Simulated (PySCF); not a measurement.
C7H6NO2 (charge −1)

The calculation's input:

```
{"job": {"kind": "nmr", "xc": "PBE0", "basis": "pcSseg-1", "solvent": "water", "pop": false}, "charge": -1, "multiplicity": 1}
C     -1.705563    -1.519666    -0.254853
C     -1.153179    -0.396897     0.190011
C     -1.986764     0.618527     1.072254
O     -2.574562     1.490903     0.427769
O     -1.940278     0.399241     2.285192
N      0.167844    -0.027650    -0.076549
C      1.099234    -0.712471    -0.800211
C      2.264346     0.003237    -0.812591
C      2.034250     1.176319    -0.063935
C      0.739162     1.122895     0.371575
H     -1.193863    -2.255173    -0.863446
H     -2.729622    -1.741895    -0.010491
H      0.879676    -1.657202    -1.257059
H      3.180071    -0.278095    -1.301348
H      2.741284     1.962121     0.127946
H      0.177964     1.815808     0.965736
```

Run with:

```sh
OMP_NUM_THREADS=1 python ens_run.py task.json out
```

Geometry: GFN2-xTB.

Level of theory: PBE0/pcSseg-1, SCF density, in a water solvent model, non-relativistic (PySCF 2.14.0).

Question: What can the converged electron density and electron localisation function tell about the bonding?

Answer: C–C (1.33 Å): ρ is about 2.3 e/Å³ halfway; the ELF peaks at about 0.90 between the atoms: a multiple bond.
C–N (1.36 Å): the density is about 2.3 e/Å³ at the midpoint; the ELF peaks at about 0.90 between the atoms (localised, covalent bonding).
C–H (1.07 Å): ρ at the midpoint is about 2.1 e/Å³; the ELF climbs to about 1 towards the hydrogen, as it does in any bond to H: an ordinary covalent bond to hydrogen.
C–C (1.41 Å): the density is about 2 e/Å³ at the midpoint; the ELF peaks at about 0.95 between the atoms: localised, covalent bonding.

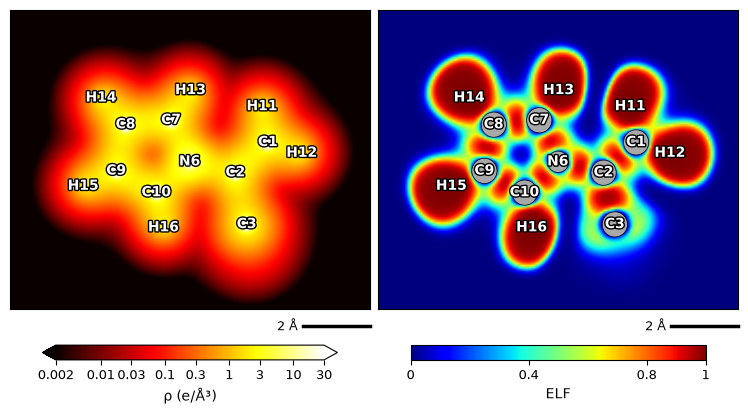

Computed electron density and electron localisation function on the plane of atoms N6, C10 and C9, in this order. Grey discs cover the atomic cores in the ELF map. 

Run time: the PBE0/pcSseg-1 NMR shielding run behind this (16 atoms in its input) took 36 s of wall time on one thread of Arm Neoverse V2, with a peak memory of 1 GiB. The host was shared, so the time is rough.
